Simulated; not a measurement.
# tetragonal PbO monolayer: dipole of the cell against applied field, fitted and tested on a withheld row

System: tetragonal PbO monolayer, 2 Pb and 2 O in the cell. Cell as run: a = 4.013, b = 4.013, c = 20.413 Å, angles 90.0, 90.0, 90.0°, 4 atoms. From the study “Tetragonal PbO monolayer in a perpendicular field”.

Method: plane-wave DFT, PBE-D3(BJ), built-in PAW; response to a field along the normal, atoms held. The program's warnings: vacuum below Fermi and xc potential rough in thin density. Semilocal functionals give gaps that are too small, and excitons are not included. Spin-orbit coupling is left out, which matters for the bands of elements this heavy.

The table, with one value held back:

```tsv
applied field (V/Å)	dipole of the cell (e·Å)
-0.2	-0.0870
-0.1	-0.0435
0	0.0000
0.1	0.0435
0.2	?
0.35	0.1527
```

Q: Choose a law, fit it, and give the withheld dipole of the cell (applied field = 0.2 V/Å).

**Law.** In a weak field the induced dipole is proportional to the field, so the points should lie on a straight line whose intercept is the permanent dipole. In symbols, p = c0 + c1 F, with dipole of the cell in e·Å.

**Fit.** Least squares on 5 rows: the means are 0.03 for F and 0.01314 for the value; the sums about the means are Sxx = 0.178 and Sxy = 0.077574. So c1 = Sxy/Sxx = 0.435809 and c0 = 0.01314 − c1 × 0.03 = 6.5730e-5.

```tsv
applied field (V/Å)	computed	fit	computed − fit
-0.2	-0.0870	-0.08710	0.00010
-0.1	-0.0435	-0.04352	0.00002
0	0.0000	0.00007	-0.00007
0.1	0.0435	0.04365	-0.00015
0.35	0.1527	0.15260	0.00010
```

The slope, 0.436 e Å²/V, is the response of the cell; times 14.40 eV Å it is a polarisability volume α of 6.28 Å³. Over the cell's area of 16.1 Å², 4πα/A = 4.9 Å, which in a slab model is d (1 − 1/ε).

**Prediction.** At applied field = 0.2 V/Å the law predicts 0.08723 e·Å. The computed value is 0.0870 e·Å, 0.00023 below the prediction (0.3 % of it). The row lies between fitted rows, so this is an interpolation. The miss is 2.4 times the rms residual of the fit, 0.00010.

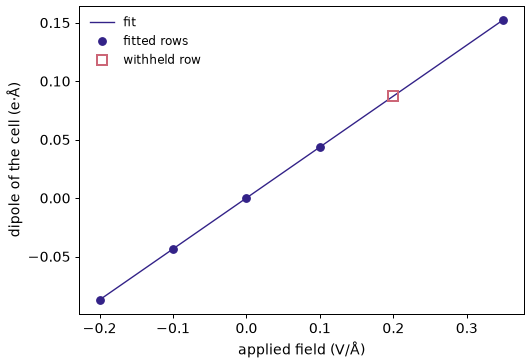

The rows, the fitted law and the withheld row.

Measured cost of this study's runs, whether or not they are used above (PBE-D3(BJ), PbO, 4 atoms, k-mesh 12×12×1, cutoff 420 eV), all on 2 threads of AMD EPYC 7B13 (Zen 3), shared host:

| run | runs | wall time |
| --- | --- | --- |
| SCF, bands and DOS | 2 | 28 to 31 s each |
| SCF and bands | 4 | 16 to 17 s each |

[Logs are printed without paths, hosts, clocks, repeated set-up lines and the standing remarks that a program may print on its own settings, such as how far it seeks lower states.]

[Hosts, paths, dates, database ids (printed as entryN), source tags and the programs' standing remarks are cut or masked in the printed files.]

[Maps of the electrostatic potential energy from the program leave out the sawtooth potential of an applied field or a dipole correction, so their vacuum need not be flat; planar profiles and work functions include it.]
